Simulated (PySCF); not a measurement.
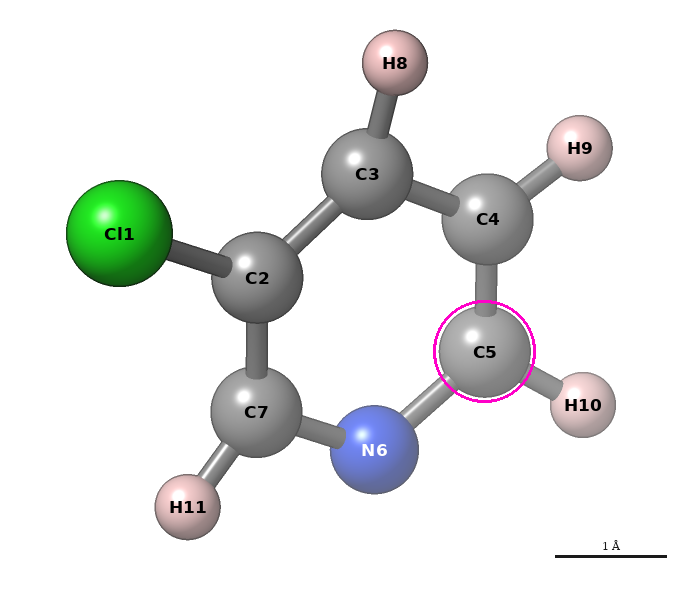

Orthographic view. Atoms fade into the background with distance from the viewer. Geometry: a frame of a GFN2-xTB molecular-dynamics simulation, not a minimum.

### Name the neighbours of the circled atom.

The circled atom is C5; it is bonded to C4, N6, H10.

### Which two atoms are farthest apart in space?

Cl1 and H10, 5.45 Å.

### Which atom is nearest the viewer?

Cl1, 1.8 Å in front of the mean position.

### What is the shortest path along bonds from the circled atom to H8?

C5–C4–C3–H8, 3 bonds; through space the two are 3.31 Å apart.

The PBE0/pcSseg-1 NMR shielding run behind this (11 atoms in its input) took 11 s of wall time on one thread of Arm Neoverse V1, with a peak memory of 0.78 GiB. The host was shared, so the time is rough.
